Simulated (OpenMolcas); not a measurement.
# C5H10O (3-pentanone), step by step

Aim: a single-point energy (HF/ANO-L-VDZP), then a single-point energy (CASSCF(6,6)/ANO-L-VDZP), then a single-point energy (CASPT2(6,6)/ANO-L-VDZP) of C5H10O (3-pentanone). 

The results are computed with OpenMolcas 26.06.

## (1) Starting point

C5H10O has 16 atoms, charge 0, and is taken as a singlet. SMILES: `CCC(=O)CC`. The coordinates come from a GFN2-xTB relaxation. This is one conformer, not always the lowest.

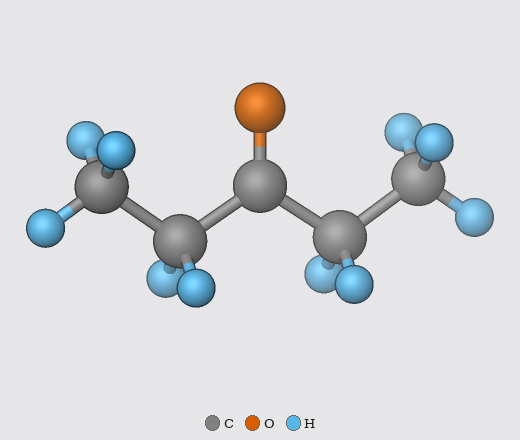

Viewed from a chosen angle; carbon grey, oxygen orange, hydrogen blue.

## (2) The energy at HF/ANO-L-VDZP (RICD fitting) (run 1)

Contents of step1.inp:

```
&GATEWAY
 Coord
 16
 bohr
 C     -4.23105900    -2.09209690    -0.93426170
 C     -1.50883293    -1.42275590    -1.58413851
 C     -0.25859012     0.14959072     0.46247267
 O     -1.32823180     0.77100826     2.36998112
 C      2.45774000     0.87129602    -0.10767659
 C      3.63369767     2.43967422     1.99882001
 H     -4.29827656    -3.16117166     0.81815693
 H     -5.33766372    -0.38132783    -0.67593614
 H     -5.07731615    -3.21355486    -2.43283341
 H     -0.39119221    -3.13828707    -1.85221506
 H     -1.43127857    -0.36020070    -3.35301665
 H      2.48721973     1.91835548    -1.88717499
 H      3.53803974    -0.86375602    -0.40241718
 H      2.56044662     4.16858465     2.27772469
 H      5.57588260     2.92724246     1.53988113
 H      3.60941469     1.38741802     3.76263369
 Basis=ANO-L-VDZP
 Group=NoSym
 RICD

&SEWARD

&SCF
 PrOrbitals=0
```

Command:

```console
$ export MOLCAS_MEM=1860
$ pymolcas step1.inp > step1.log
```

Output:

```text
--- Start Module: gateway ---
[...]
--- Stop Module: gateway /rc=_RC_ALL_IS_WELL_ ---
--- Start Module: seward ---
[...]
      Basis functions          134
--- Stop Module: seward /rc=_RC_ALL_IS_WELL_ ---
[...]
--- Start Module: scf ---
[...]
       Convergence after  12 Iterations
[...]
::    Total SCF energy                               -270.1166554926
[...]
      Total spin, S                                     0.0000000000
[...]
      Total electronic charge=   48.000000
      Total            charge=   -0.000000
[...]
      Dipole Moment (debye):
      Origin of the operator (angstrom)=   -0.1161    0.0674    0.2072
                   X=  1.4823E+00               Y= -8.6085E-01               Z= -2.6440E+00           Total=  3.1511E+00
      Quadrupole Moment (debye*angstrom):
[...]
--- Stop Module: scf /rc=_RC_ALL_IS_WELL_ ---
[...]
```

It took 12 s on 1 thread of Arm Neoverse V1, shared host; peak memory 0.084 GiB.

## (3) A single-point energy at CASSCF(6,6)/ANO-L-VDZP (RICD fitting) (run 2)

Contents of step2.input:

```
&GATEWAY
  Coord
  16
  bohr
  C     -4.23105900    -2.09209690    -0.93426170
  C     -1.50883293    -1.42275590    -1.58413851
  C     -0.25859012     0.14959072     0.46247267
  O     -1.32823180     0.77100826     2.36998112
  C      2.45774000     0.87129602    -0.10767659
  C      3.63369767     2.43967422     1.99882001
  H     -4.29827656    -3.16117166     0.81815693
  H     -5.33766372    -0.38132783    -0.67593614
  H     -5.07731615    -3.21355486    -2.43283341
  H     -0.39119221    -3.13828707    -1.85221506
  H     -1.43127857    -0.36020070    -3.35301665
  H      2.48721973     1.91835548    -1.88717499
  H      3.53803974    -0.86375602    -0.40241718
  H      2.56044662     4.16858465     2.27772469
  H      5.57588260     2.92724246     1.53988113
  H      3.60941469     1.38741802     3.76263369
  Basis=ANO-L-VDZP
  Group=NoSym
  RICD

&SEWARD

&RASSCF
  FileOrb=$CurrDir/step1.ScfOrb
  Spin=1
  Nactel=6 0 0
  Inactive=21
  Ras2=6
  OrbListing=Nothing
  OrbAppear=Compact
```

Command:

```console
$ export MOLCAS_MEM=1860
$ pymolcas step2.input > step2.log
```

Output:

```text
--- Start Module: gateway ---
[...]
--- Stop Module: gateway /rc=_RC_ALL_IS_WELL_ ---
--- Start Module: seward ---
[...]
      Basis functions          134
--- Stop Module: seward /rc=_RC_ALL_IS_WELL_ ---
[...]
--- Start Module: rasscf ---
[...]
      Number of active orbitals                  6
[...]
      Spin quantum number                      0.0
[...]
      Active orbitals                            6
[...]
      Number of CSFs                           175
[...]
      Number of root(s) required                 1
[...]
 ###    WARNING: Large orbital rotation.                                     ###
 ###############################################################################
      Molecular orbital  26 of symmetry 1 MO space 2  weight is    0.147247
[...]
 ###    WARNING: Large orbital rotation.                                     ###
 ###############################################################################
      Molecular orbital  22 of symmetry 1 MO space 2  weight is    0.393465
[...]
      Convergence after 19 iterations
[...]
      printout of CI-coefficients larger than  0.05 for root  1
      energy=    -270.221651
      conf/sym  111111     Coeff  Weight
             1  222000  -0.97708 0.95468
            13  220020   0.05744 0.00330
            21  2ud0ud  -0.05947 0.00354
            34  202002   0.12807 0.01640
            38  ud2u0d  -0.07257 0.00527
            41  022200   0.05933 0.00352
[...]
      Natural orbitals and occupation numbers for root  1
      sym 1:   1.978515   1.948563   1.980048   0.021805   0.019289   0.051779
      ************************************************************************************************************************
      *                                                    Final results                                                     *
[...]
::    RASSCF root number  1 Total energy:   -270.22165050
[...]
      Total electronic charge=   48.000000
      Total            charge=   -0.000000
[...]
      Dipole Moment (debye):
      Origin of the operator (angstrom)=   -0.1161    0.0674    0.2072
                   X=  1.2366E+00               Y= -7.1819E-01               Z= -2.2060E+00           Total=  2.6290E+00
      Quadrupole Moment (debye*angstrom):
[...]
--- Stop Module: rasscf /rc=_RC_ALL_IS_WELL_ ---
[...]
```

It took 22 s on 1 thread of Arm Neoverse V1, shared host; peak memory 0.084 GiB.

## (4) The energy at CASPT2(6,6)/ANO-L-VDZP (RICD fitting, ipea shift 0.25 Eh, pt2 variant SS) (run 3)

Contents of step3.input:

```
&GATEWAY
 Coord
 16
 bohr
 C     -4.23105900    -2.09209690    -0.93426170
 C     -1.50883293    -1.42275590    -1.58413851
 C     -0.25859012     0.14959072     0.46247267
 O     -1.32823180     0.77100826     2.36998112
 C      2.45774000     0.87129602    -0.10767659
 C      3.63369767     2.43967422     1.99882001
 H     -4.29827656    -3.16117166     0.81815693
 H     -5.33766372    -0.38132783    -0.67593614
 H     -5.07731615    -3.21355486    -2.43283341
 H     -0.39119221    -3.13828707    -1.85221506
 H     -1.43127857    -0.36020070    -3.35301665
 H      2.48721973     1.91835548    -1.88717499
 H      3.53803974    -0.86375602    -0.40241718
 H      2.56044662     4.16858465     2.27772469
 H      5.57588260     2.92724246     1.53988113
 H      3.60941469     1.38741802     3.76263369
 Basis=ANO-L-VDZP
 Group=NoSym
 RICD

&SEWARD

&RASSCF
 FileOrb=$CurrDir/step2.RasOrb
 Spin=1
 Nactel=6 0 0
 Inactive=21
 Ras2=6
 OrbListing=Nothing
 OrbAppear=Compact

&CASPT2
 Imaginary=0.2
```

Command:

```console
$ export MOLCAS_MEM=1860
$ pymolcas step3.input > step3.log
```

Output:

```text
--- Start Module: gateway ---
[...]
--- Stop Module: gateway /rc=_RC_ALL_IS_WELL_ ---
[...]
      Basis functions          134
[...]
--- Start Module: rasscf ---
[...]
      Number of active orbitals                  6
[...]
      Spin quantum number                      0.0
[...]
      Active orbitals                            6
[...]
      Number of CSFs                           175
[...]
      Number of root(s) required                 1
[...]
      Convergence after  4 iterations
[...]
      printout of CI-coefficients larger than  0.05 for root  1
      energy=    -270.221651
      conf/sym  111111     Coeff  Weight
             1  222000  -0.97708 0.95468
            13  220020   0.05744 0.00330
            21  2ud0ud  -0.05947 0.00354
            34  202002   0.12807 0.01640
            38  ud2u0d  -0.07257 0.00527
            41  022200   0.05933 0.00352
[...]
      Natural orbitals and occupation numbers for root  1
      sym 1:   1.978515   1.948563   1.980048   0.021805   0.019289   0.051780
      ************************************************************************************************************************
      *                                                    Final results                                                     *
[...]
::    RASSCF root number  1 Total energy:   -270.22165050
[...]
      Total electronic charge=   48.000000
      Total            charge=   -0.000000
[...]
      Dipole Moment (debye):
      Origin of the operator (angstrom)=   -0.1161    0.0674    0.2072
                   X=  1.2366E+00               Y= -7.1819E-01               Z= -2.2060E+00           Total=  2.6289E+00
      Quadrupole Moment (debye*angstrom):
[...]
--- Stop Module: rasscf /rc=_RC_ALL_IS_WELL_ ---
[...]
--- Start Module: caspt2 ---
[...]
      E2 (Variational):          -0.7741377624
      Total energy:            -270.9957882632
[...]
      Reference weight:           0.79861
[...]
::    CASPT2 Root  1     Total energy:   -270.99578826
[...]
--- Stop Module: caspt2 /rc=_RC_ALL_IS_WELL_ ---
[...]
```

Wall time 19 s (1 thread of Arm Neoverse V1, shared host); peak memory 0.15 GiB.

## (5) Outcome

```
                                                     quantity          value
                           run 1, HF/ANO-L-VDZP: total energy  -270.11666 Eh
                          run 1, HF/ANO-L-VDZP: dipole moment         3.15 D
                            run 1, HF/ANO-L-VDZP: HOMO energy      -11.07 eV
                            run 1, HF/ANO-L-VDZP: LUMO energy        2.40 eV
                          run 1, HF/ANO-L-VDZP: HOMO–LUMO gap       13.47 eV
                  run 2, CASSCF(6,6)/ANO-L-VDZP: total energy  -270.22165 Eh
run 2, CASSCF(6,6)/ANO-L-VDZP: dipole moment (CASSCF density)         2.63 D
                  run 3, CASPT2(6,6)/ANO-L-VDZP: total energy  -270.99579 Eh
run 3, CASPT2(6,6)/ANO-L-VDZP: dipole moment (CASSCF density)         2.63 D
```

**Reading.** Mulliken charges (run 1, HF/ANO-L-VDZP) run from -0.39 on O4 to +0.40 on C3; they depend strongly on the basis. Mulliken charges (run 2, CASSCF(6,6)/ANO-L-VDZP) run from -0.30 on O4 to +0.33 on C3. Mulliken charges (run 3, CASPT2(6,6)/ANO-L-VDZP) of the CASSCF density run from -0.30 on O4 to +0.33 on C3; they depend strongly on the basis.
